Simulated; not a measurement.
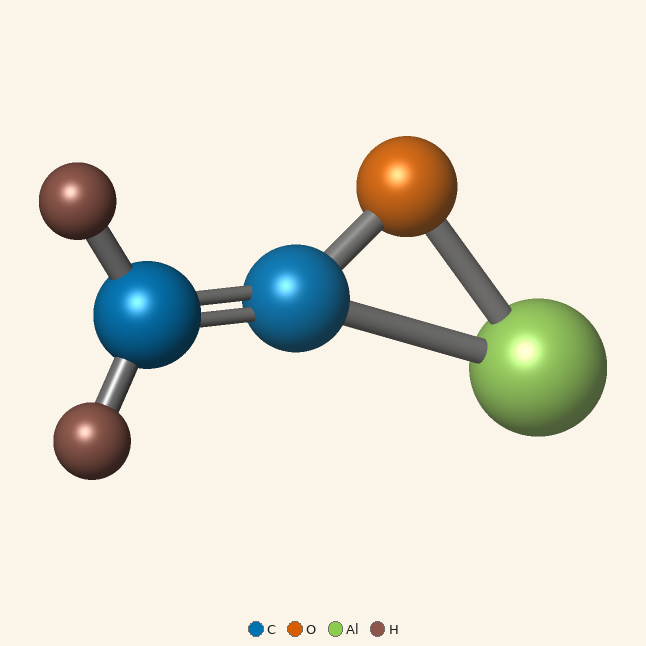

The species is neutral and a spin doublet. Computed geometry: PBE0-D4/def2-TZVP optimisation. No frequency run is at hand to confirm it as a minimum. Method: UKS ωB97M-V/def2-TZVPP.

What does the calculation give?

The species is C2H2AlO (`C=[C]1[O][Al]1`).
- ⟨S²⟩ of the determinant: 0.757

Run time: the wB97M-V/def2-TZVPP run behind this (6 atoms in its input) took 21 s (wall time) on 2 threads of Arm Neoverse N1. The host was shared, so the time is rough. The program was a development build.
